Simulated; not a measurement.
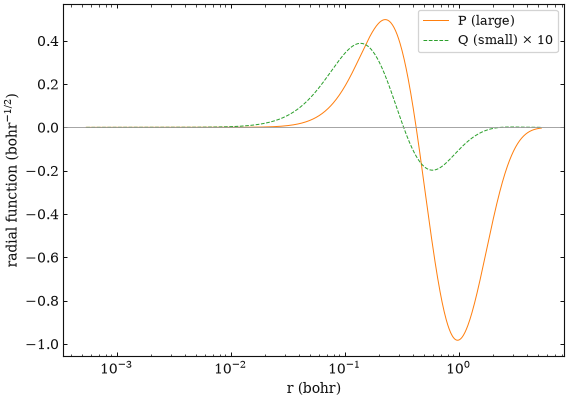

Np⁵⁺ (Z = 93, 88 electrons) in the configuration [Rn] 5f2 (5f5/2: 2). Level of theory: Dirac Kohn-Sham, PBE, spin-unpolarised, spherical densities, finite nucleus. Computed with the in-house radial solver.

The plot shows the large and small radial components of one occupied spinor.

Q: Which spinor (n, l, j) is it?

Answer: It is 5f5/2. The spinor has κ = 3: the large component has l = 3 and 1 radial node (r = 0.424 bohr), the small one has l = 2. The small component carries 0.039 % of the norm; ⟨r⟩ = 1.21 bohr and the eigenvalue is −57.5 eV. The nodes of P give n − l − 1 and its extent picks the shell; Q has as many nodes as P for κ < 0 and one more for κ > 0.

Time and hardware: the run behind this needed 0.24 s on one thread (processor not recorded).
